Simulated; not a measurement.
# Simulated STM of Pt(110)-(1x2)-Cu surface alloy, part 2 of 3

What would an STM show on Pt(110)-(1x2)-Cu surface alloy at several biases?

Plane-wave DFT, PBE, built-in PAW (the session's first sound run).

So far, work function, upper face (eV): step 2 (relaxation) 4.96.

## 3. Band densities for the images

This step: plane-wave DFT, PBE, built-in PAW; Tersoff-Hamann images.

In the Tersoff-Hamann model the current follows the density of the states between the Fermi level and the bias, at the tip's place. That density is a faint tail, so the mesh is dense, empty bands are added and converged tightly, and narrow windows give the spectrum.

input.yaml

```yaml
crystal:
  lattice:
    - [7.84, 0.0, 0.0]
    - [0.0, 2.7718585823, 0.0]
    - [0.0, 0.0, 22.8437171645]
  atoms:
    - { symbol: Pt, position: [0.0, 0.0, 0.3720935581] }
    - { symbol: Pt, position: [0.5, 0.0, 0.3720935581] }
    - { symbol: Pt, position: [0.25, 0.5, 0.4327636006] }
    - { symbol: Pt, position: [0.75, 0.5, 0.4327636006] }
    - { symbol: Pt, position: [0.0, 0.0, 0.4937651231] }
    - { symbol: Pt, position: [0.5, 0.0, 0.4968579329] }
    - { symbol: Pt, position: [0.2606792606, 0.5, 0.563797227] }
    - { symbol: Pt, position: [0.7393207394, 0.5, 0.563797227] }
    - { symbol: Pt, position: [0.0, 0.0, 0.6112830036] }
    - { symbol: Cu, position: [0.5, 0.0, 0.612938556] }
kpoints:
  mp_grid: { grid: [8, 22, 1] }
hamiltonian:
  xc: pbe
scf:
  occupations: { method: fermi_dirac, width: 0.05 }
  convergence: { dr2_threshold: 1.0e-09 }
  n_extra_bands: 22
efield:
  axis: 3
  dipole_correction: true
  ramp_position: 0.97
  ramp_width: 0.06
output:
  band_densities:
    - { e_range: [-0.05, 0] }
    - { e_range: [-0.4, 0] }
    - { e_range: [-1.2, 0] }
    - { e_range: [0, 0.05] }
    - { e_range: [0, 0.4] }
    - { e_range: [0, 1.2] }
    - { e_range: [-2.0, -1.8] }
    - { e_range: [-1.8, -1.6] }
    - { e_range: [-1.6, -1.4] }
    - { e_range: [-1.4, -1.2] }
    - { e_range: [-1.2, -1.0] }
    - { e_range: [-1.0, -0.8] }
    - { e_range: [-0.8, -0.6] }
    - { e_range: [-0.6, -0.4] }
    - { e_range: [-0.4, -0.2] }
    - { e_range: [-0.2, 0.0] }
    - { e_range: [0.0, 0.2] }
    - { e_range: [0.2, 0.4] }
    - { e_range: [0.4, 0.6] }
    - { e_range: [0.6, 0.8] }
    - { e_range: [0.8, 1.0] }
    - { e_range: [1.0, 1.2] }
    - { e_range: [1.2, 1.4] }
    - { e_range: [1.4, 1.6] }
    - { e_range: [1.6, 1.8] }
    - { e_range: [1.8, 2.0] }
  band_residual_tolerance: 0.0001
  dos: { projected: true, e_range: [-5, 4] }
  write_potential: true
  write_density: true
  volumetric_format: npy
```

Started as:

```console
$ dft run input.yaml --threads 4 --pin off --max-ram 6144MiB --backend cpu --events-out ev --progress --plain --runs-dir out
```

Numbers of over 12 decimals in the logs are rounded to 6 here.

Log:

```text
[...]
Crystal: 10 atoms, lattice volume = 496.425 Å³
Basis set: ecut = 420 eV, 9739 PW (Γ)
Bands: 113, of which v1, the nominal top of the filled ones, is band 91 counted from 1 (90 counted from 0)
Symmetry: 4 space group operations
[...]
k-points: 60 of 176
[...]
SCF iter   1: F=—  HF=-119327.910770 eV  |F-HF|=—  |Δ(HF+E_count)|=         —  Δρ=9.69e-3  dr2=3.65e0  ethr=1.77e-3  p=0.018 e·Å  D=6.48e-3 V/Å  ΔV_dip=-0.15 eV  dr2_dipole=8.87e-1  V_vac-E_F(+/−)=4.84/4.98 eV  ⟨swp⟩=7.9  Hψ=28781  notcnv=0  defer=399
[...]
SCF iter  15: F=-119327.823088 eV  HF=-119327.823088 eV  |F-HF|=4.66e-10  |Δ(HF+E_count)|=   4.21e-9  Δρ=2.48e-7  dr2=5.52e-10  ethr=1.00e-12  p=0.043 e·Å  D=1.57e-2 V/Å  ΔV_dip=-0.36 eV  dr2_dipole=6.53e-11  V_vac-E_F(+/−)=4.95/5.31 eV  ⟨swp⟩=20.3  Hψ=28482  notcnv=0
SCF 1 converged in 15 iterations: F = -119327.823088 eV  dr2 = 5.52e-10
[...]
SCF converged after 15 iterations
Free energy (F): -119327.823088 eV
[...]
Internal energy: -119327.674177 eV  (E = F + TS)
E sigma→0 (E₀):  -119327.748632 eV
Entropy (-TS):   -0.148911 eV (-14.891 meV/atom)
Fermi energy:    3.126555 eV
Dipole field:    D = 0.015675 V/Å  (p = 0.043004 e·Å, saw-weighted, corrected)
Work function:   Φ+ = 4.9516 eV   Φ− = 5.3097 eV
[...]
--- Band table (eV; the first three rows and the last of 60) ---
  k-point 0: bands = [... 87 lower, 2.7635, 2.7903, 2.8017, 3.0492, 3.0529, 3.1412, 3.1464, 3.1711, ... 18 higher]
  k-point 1: bands = [... 87 lower, 2.6365, 2.7201, 2.8299, 2.9852, 3.0242, 3.0764, 3.1815, 3.3014, ... 18 higher]
  k-point 2: bands = [... 87 lower, 2.6511, 2.6565, 2.6967, 2.7766, 2.9514, 3.1309, 3.1441, 3.3025, ... 18 higher]
  k-point 59: bands = [... 87 lower, 3.4368, 3.4539, 3.4682, 4.9476, 5.0989, 5.1231, 5.3314, 6.2848, ... 18 higher]
--- Band densities, each state counted as filled ---
  window                                       electrons  max residual (eV)  cut levels
  e_range: [-0.05, 0]                           0.784091             4.2e-6           0
  e_range: [-0.4, 0]                            6.886364             4.2e-6           0
  e_range: [-1.2, 0]                           21.931818             4.2e-6           0
  e_range: [0, 0.05]                            1.215909             9.2e-6           0
  e_range: [0, 0.4]                             5.761364             2.7e-5           0
  e_range: [0, 1.2]                             8.443182             4.7e-5           0
  e_range: [-2, -1.8]                           3.840909             2.4e-6           0
  e_range: [-1.8, -1.6]                         3.079545             2.6e-6           0
  e_range: [-1.6, -1.4]                         4.738636             2.2e-6           0
  e_range: [-1.4, -1.2]                         3.522727             2.2e-6           0
  e_range: [-1.2, -1]                           3.829545             2.7e-6           0
  e_range: [-1, -0.8]                           3.500000             2.5e-6           0
  e_range: [-0.8, -0.6]                         3.852273             2.6e-6           0
  e_range: [-0.6, -0.4]                         3.863636             2.7e-6           0
  e_range: [-0.4, -0.2]                         3.568182             2.7e-6           0
  e_range: [-0.2, 0]                            3.318182             4.2e-6           0
  e_range: [0, 0.2]                             3.772727             2.7e-5           0
  e_range: [0.2, 0.4]                           1.988636             2.7e-5           0
  e_range: [0.4, 0.6]                           0.863636             2.6e-5           0
  e_range: [0.6, 0.8]                           0.625000             3.8e-5           0
  e_range: [0.8, 1]                             0.590909             4.7e-5           0
  e_range: [1, 1.2]                             0.602273             3.4e-5           0
  e_range: [1.2, 1.4]                           0.500000             4.9e-5           0
  e_range: [1.4, 1.6]                           0.693182             4.5e-5           0
  e_range: [1.6, 1.8]                           0.556818             3.7e-5           0
  e_range: [1.8, 2]                             0.909091             4.9e-5           0
```

The job ended after 2.1 min (4 threads of AMD EPYC 7B13 (Zen 3), shared host; peak memory 3.7 GiB).

This step gave:

| Item | Value |
| --- | --- |
| energy at zero smearing | -119327.7486 eV |
| work function, upper face | 4.952 eV |
| work function, lower face | 5.310 eV |
| dipole along the normal | 0.04300 e·Å |
| decay constant at -0.05 V | 1.163 Å⁻¹ |
| decay constant at -0.4 V | 1.179 Å⁻¹ |
| decay constant at -1.2 V | 1.235 Å⁻¹ |
| decay constant at +0.05 V | 1.146 Å⁻¹ |
| decay constant at +0.4 V | 1.154 Å⁻¹ |
| decay constant at +1.2 V | 1.152 Å⁻¹ |
| step between the vacuum levels | -0.3581 eV |

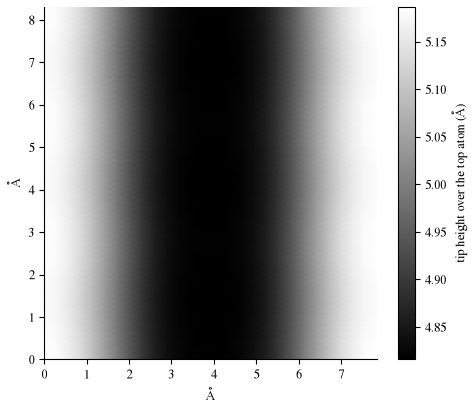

Tip height over the top atom over a1 and a2. Constant current at the density 3.736e-07 e/Å^3, sample bias +0.05 V. The cell is repeated, with its origin at the lower left corner.

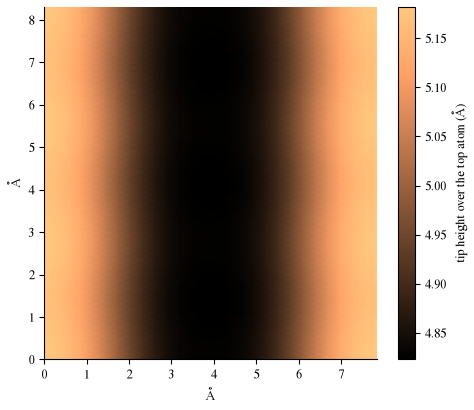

Tip height over the top atom over a1 and a2. Constant current at the density 1.474e-06 e/Å^3, sample bias +0.4 V. The cell is repeated, with its origin at the lower left corner.

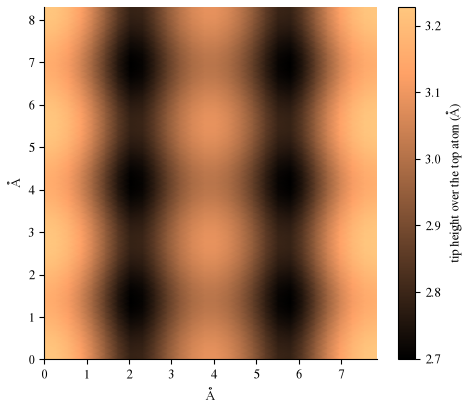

Tip height over the top atom over a1 and a2. Constant current at the density 2.134e-04 e/Å^3, sample bias -1.2 V. The cell is repeated, with its origin at the lower left corner.

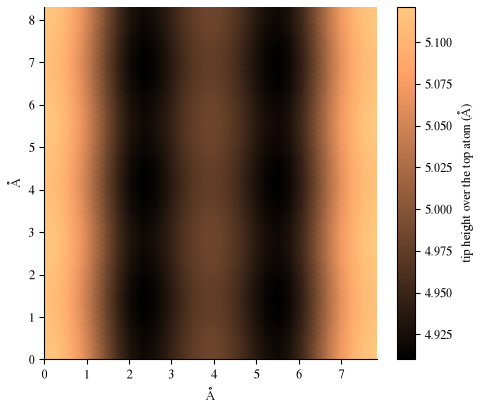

Tip height over the top atom over a1 and a2. Constant current at the density 1.529e-06 e/Å^3, sample bias -1.2 V. The cell is repeated, with its origin at the lower left corner.

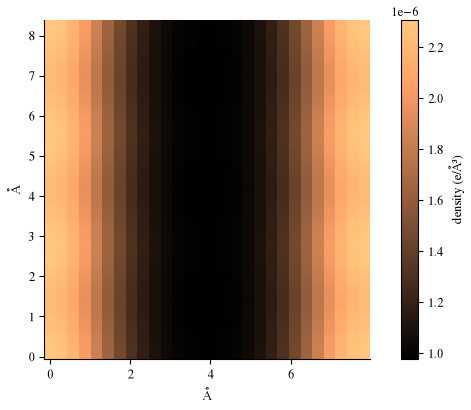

Density over a1 and a2. Constant height 5 Å over the top atom, sample bias +0.4 V. The cell is repeated, with its origin at the lower left corner.

The local density of states 4 A over the top atom by energy, zero at the Fermi level; values in e/(Å³ eV):

| energy (eV) | mean over the cell | over Cu (atom 10) | over Pt (atom 9) |
| --- | --- | --- | --- |
| -1.90 | 6.0e-6 | 4.6e-6 | 9.8e-6 |
| -1.70 | 3.3e-6 | 2.5e-6 | 5.0e-6 |
| -1.50 | 9.5e-6 | 9.9e-6 | 1.0e-5 |
| -1.30 | 7.9e-6 | 1.0e-5 | 8.6e-6 |
| -1.10 | 1.2e-5 | 1.7e-5 | 1.3e-5 |
| -0.90 | 6.1e-6 | 7.6e-6 | 9.8e-6 |
| -0.70 | 1.1e-5 | 1.5e-5 | 1.7e-5 |
| -0.50 | 9.5e-6 | 1.0e-5 | 1.2e-5 |
| -0.30 | 8.7e-6 | 8.2e-6 | 1.8e-5 |
| -0.10 | 4.3e-5 | 3.8e-5 | 7.0e-5 |
| -0.03 | 4.9e-5 | 1.2e-5 | 1.2e-4 |
| 0.03 | 7.6e-5 | 4.9e-5 | 1.4e-4 |
| 0.10 | 5.1e-5 | 2.9e-5 | 9.8e-5 |
| 0.30 | 2.5e-5 | 2.2e-5 | 4.0e-5 |
| 0.50 | 2.0e-5 | 2.0e-5 | 2.7e-5 |
| 0.70 | 2.2e-5 | 2.3e-5 | 2.8e-5 |
| 0.90 | 9.8e-6 | 1.2e-5 | 1.3e-5 |
| 1.10 | 2.2e-5 | 2.6e-5 | 2.5e-5 |
| 1.30 | 7.1e-6 | 7.7e-6 | 9.5e-6 |
| 1.50 | 2.6e-5 | 3.3e-5 | 2.9e-5 |
| 1.70 | 9.5e-5 | 1.1e-4 | 1.1e-4 |
| 1.90 | 1.6e-4 | 1.7e-4 | 1.7e-4 |

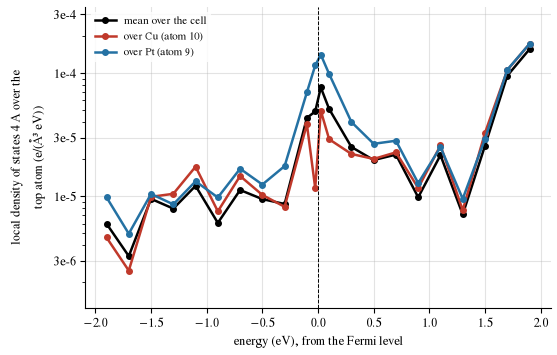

Local density of states 4 A over the top atom against energy.

States from -0.4 to 0 eV. The planar mean of the window's density by height over the top atom:

| height over the top atom (Å) | planar mean of the window's density (e/Å³) |
| --- | --- |
| 1.50 | 0.00324 |
| 1.75 | 0.00187 |
| 2.00 | 0.00106 |
| 2.25 | 6.0e-4 |
| 2.50 | 3.4e-4 |
| 2.75 | 1.9e-4 |
| 3.00 | 1.1e-4 |
| 3.25 | 6.0e-5 |
| 3.50 | 3.4e-5 |
| 3.75 | 1.9e-5 |
| 4.00 | 1.0e-5 |
| 4.25 | 5.7e-6 |
| 4.50 | 3.2e-6 |
| 4.75 | 1.8e-6 |
| 5.00 | 9.7e-7 |
| 5.25 | 5.3e-7 |
| 5.50 | 2.9e-7 |
| 5.75 | 1.6e-7 |
| 6.00 | 8.9e-8 |
| 6.25 | 4.9e-8 |
| 6.50 | 2.7e-8 |
| 6.75 | 1.5e-8 |
| 7.00 | 8.5e-9 |

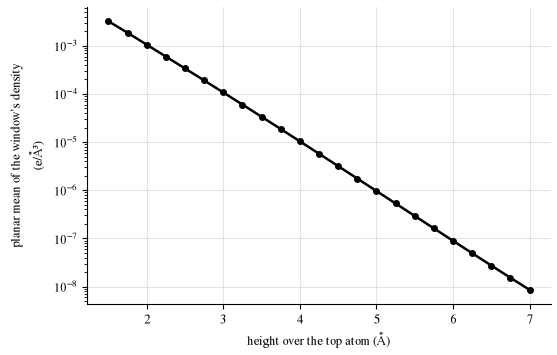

Planar mean of the window's density, plotted against height over the top atom.

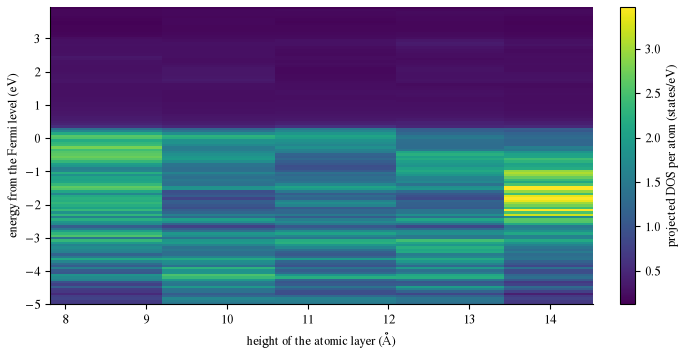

Projected DOS per atom over height of the atomic layer and energy from the Fermi level. Layers: Pt2 Pt2 Pt2 Pt2 CuPt from below.

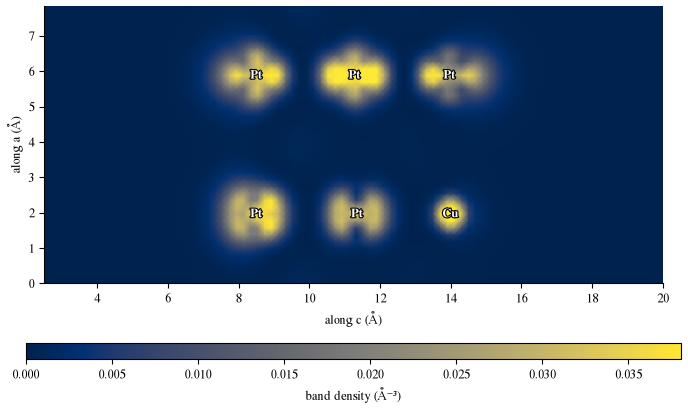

Band density in the ca plane at fractional y = 0.000, with atoms of Pt and Cu within 0.2 Å of it. The map starts off the cell's origin, so that atoms lie inside it. The far vacuum is left out of the map.

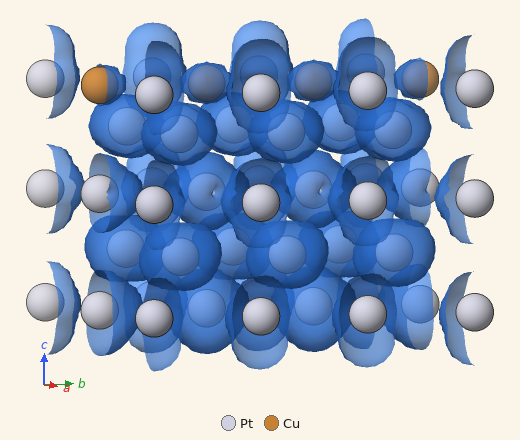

Surface of band density = 0.0073 Å⁻³, which holds about 70 % of the integral of its size. 1×3×1 cells are drawn.

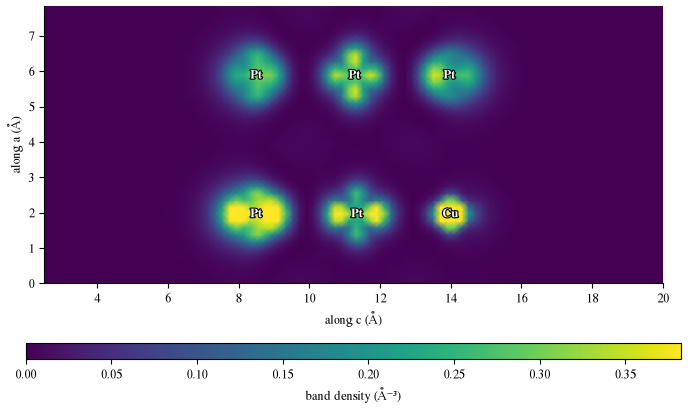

Band density in the ca plane at fractional y = 0.000, with atoms of Pt and Cu within 0.2 Å of it. The map starts off the cell's origin, so that atoms lie inside it. The far vacuum is left out of the map.

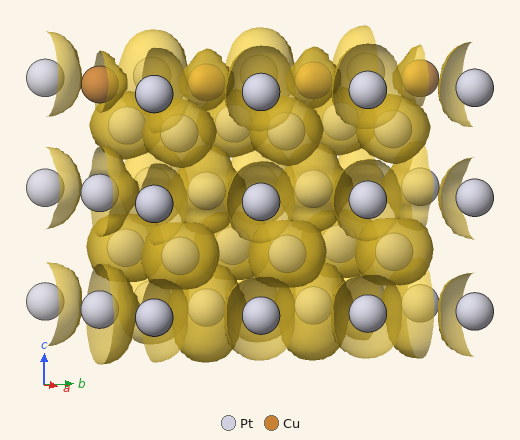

Surface of band density = 0.065 Å⁻³, which holds about 70 % of the integral of its size. 1×3×1 cells are drawn.

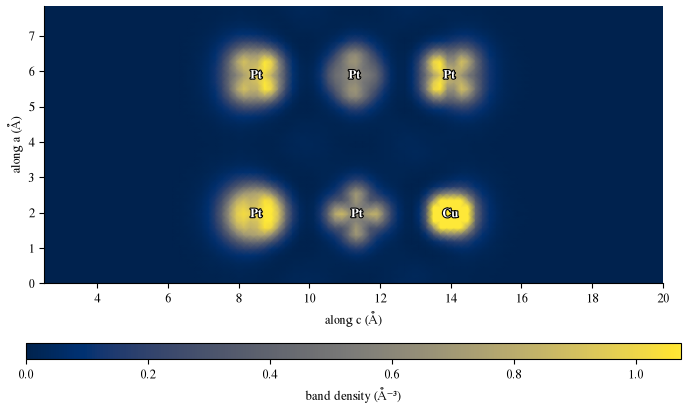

Band density in the ca plane at fractional y = 0.000, with atoms of Pt and Cu within 0.2 Å of it. The map starts off the cell's origin, so that atoms lie inside it. The far vacuum is left out of the map.

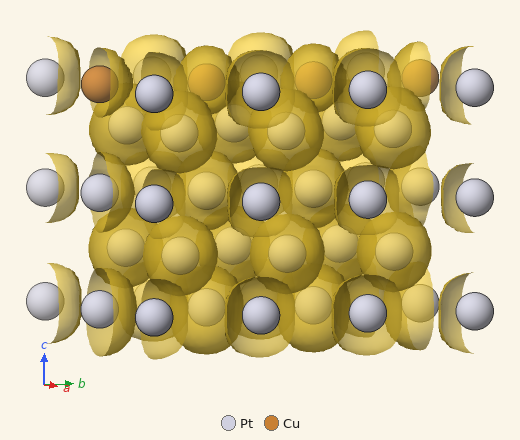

Surface of band density = 0.19 Å⁻³, which holds about 70 % of the integral of its size. 1×3×1 cells are drawn.

By hand: a state at energy E under a flat barrier decays with κ = 0.512 √(barrier in eV) Å⁻¹. For the window at +0.05 V the mean barrier is 4.95 − (+0.03) = 4.93 eV, so κ = 1.14 Å⁻¹ for states at the zone centre; the fit gives 1.15 Å⁻¹. The two agree.

Over the biases and setpoints the corrugation runs from 0.21 to 1.2 Å.

(Part 2 of 3 ends here.)

[Logs are printed without paths, hosts, clocks, repeated set-up lines and the standing remarks that a program may print on its own settings, such as how far it seeks lower states.]

[Hosts, paths, dates, database ids (printed as entryN), source tags and the programs' standing remarks are cut or masked in the printed files.]
